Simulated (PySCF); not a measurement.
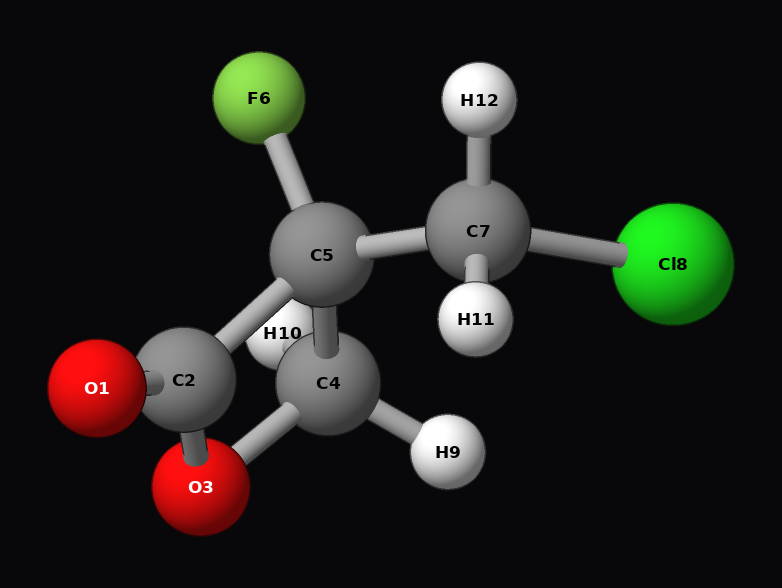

Geometry: an image of a reaction path computed with GFN2-xTB, not a minimum. Properties computed with GIAO PBE0/pcSseg-1 NMR shielding, non-relativistic, gas phase (PySCF 2.14.0). Principal shieldings σ11 ≤ σ22 ≤ σ33, span Ω = σ33 − σ11, skew κ = 3(σiso − σ22)/Ω.

Give the shielding tensors of the Cl atoms.

| atom | σ11 | σ22 | σ33 | σiso | Ω | κ |
| --- | --- | --- | --- | --- | --- | --- |
| Cl8 | 676.2 | 842.2 | 1063.3 | 860.6 | 387.1 | 0.14 |

Shieldings and span in ppm.

Cost: the PBE0/pcSseg-1 NMR shielding run behind this (12 atoms in its input) took 51 s of wall time on one thread (processor not recorded).
